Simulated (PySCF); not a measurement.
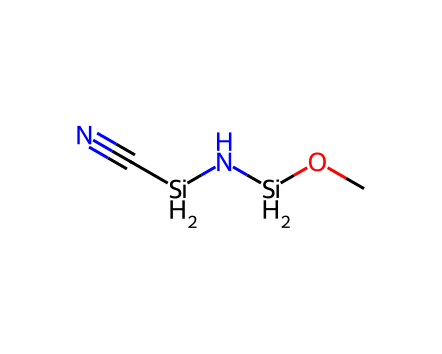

Simulated data, not a measurement (program: PySCF).

2D structure.

**Write the SMILES.**

CO[SiH2]N[SiH2]C#N

**Give the formula, hydrogens included.**

C2H8N2OSi2.

Timing: the PBE0-D3(BJ)/def2-SVP geometry optimisation behind this (15 atoms in its input) took 29 s of wall time on one thread of Intel Xeon 6975P-C, with a peak memory of 0.59 GiB. The host was shared with other jobs.
